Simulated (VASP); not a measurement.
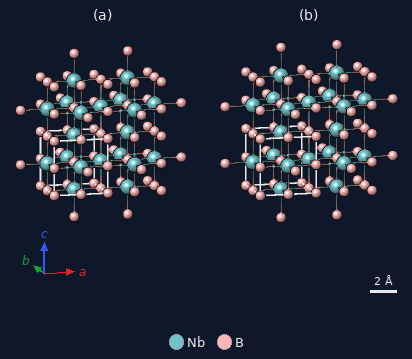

The structure of a crystal of Nb₃B₅ (a generated structure, set up in Pm-3m) before (left) and after (right) a relaxation, at one scale.

The picture is a ball-and-stick view of the cell of the calculation, repeated 2 × 1 × 2 with one cell outlined, seen slightly off an axis.

The run lets cell and atoms move.

Level of theory: Kohn-Sham DFT of a periodic cell, PBE, VASP PAW PBE potentials, recommended (VASP 6.6.1).

The input:
```
PREC     = Normal         # precision mode
ENCUT    = 520            # plane-wave cutoff, eV
EDIFF    = 1E-4           # SCF threshold, eV
ISMEAR   = 0              # smearing method
SIGMA    = 0.15           # smearing width, eV
LREAL    = False          # projectors in reciprocal space
LASPH    = True           # aspherical terms in the spheres
NELM     = 60             # most SCF steps
ALGO     = Fast           # electronic algorithm
ISIF     = 3              # what is computed and relaxed
LWAVE    = False          # write WAVECAR
LCHARG   = False          # write CHGCAR
GGA      = PE             # functional
IBRION   = 2              # ionic algorithm
NSW      = 24             # ionic steps
EDIFFG   = -0.08          # ionic threshold
```

Run as
```bash
cat potpaw_PBE.64/Nb_sv/POTCAR potpaw_PBE.64/B/POTCAR > POTCAR
mpirun -np 1 vasp_std > vasp.out
```

Question: Summarise the run.

Answer: No atom moves by more than 0.005 Å relative to the cell. The volume changes by +13.4 %, with a = b = c 4.373 → 4.560 Å (+4.3 %). Near-neighbour distances that change, for instance: Nb–Nb 3.092 → 3.225 Å, B–Nb 2.186 → 2.280 Å. The space group stays Pm-3m (No. 221). Over 2 geometry steps the energy falls by 111 meV per atom. All forces vanish by symmetry, so only the cell relaxes. Pressure: 29.26 GPa at the start and −1.06 GPa at the end. At step 1 the optimiser overshot: the energy rose above the start, and later steps came back. The volume changes by over a tenth within one run on a fixed set of plane waves, so the end point should be relaxed again from the new cell.

Time and hardware: the PBE cell relaxation behind this (8 atoms in its input) took 46 s of wall time on one MPI rank of Intel Xeon Platinum 8488C (Sapphire Rapids). The host was shared with other jobs.
